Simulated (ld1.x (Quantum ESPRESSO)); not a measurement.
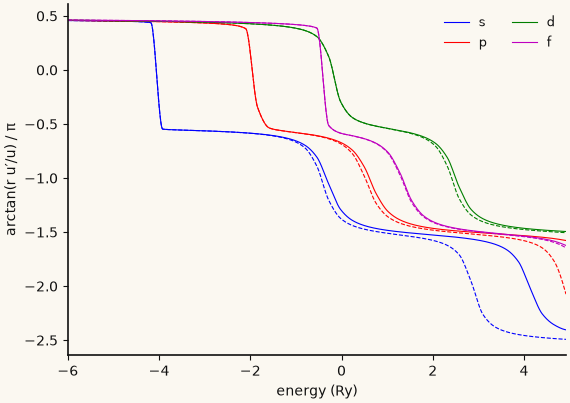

Unwrapped phase arctan(r u′/u) in units of π against energy, all-electron (solid) and pseudo (dashed); the pseudo phase is matched to the all-electron one at the reference energy. Here u = r R(r). A near-vertical step is a level narrower than the spacing of the points behind the curves.

Berkelium (Bk), norm-conserving Troullier–Martins (Kleinman–Bylander form), made with ld1.x (Quantum ESPRESSO) 7.5 (PBE, scalar-relativistic). Core [Xe] 4f14 5d10, reference 5f9 6s2 6p6 6d0 7s1.5 7p0.5. Waves: 6p (bound): rc 2.90 bohr; 6d (bound, empty): rc 3.05 bohr; 5f (bound): rc 1.40 bohr; 6s (bound): rc 1.90 bohr. Local part: the s channel. Core correction: a·sin(br)/r model core inside 0.75 bohr.

### Over which energies does the pseudo-atom scatter like the all-electron atom (phases within 0.05 rad)?

s: up to about -0.9 Ry; p: up to about 0.0 Ry; d: up to about 1.9 Ry; f: up to about 1.2 Ry.

### What does the plot say about ghosts?

Going away from the reference energies, the phases part by more than π/2 in: s at about 2.9 Ry (above its reference energy, pseudo phase lower). Such a step is either a state that only one of the two atoms has or an ordinary level shifted in energy. The separate test gives: no ghost state below the valence levels in the p, d, f, s channels.

The potential isn't sound: the pseudo-atom misses its own reference levels by up to 0.67 eV.

Timing: the calculation behind this needed 2.8 s (wall time) on one thread (processor not recorded).
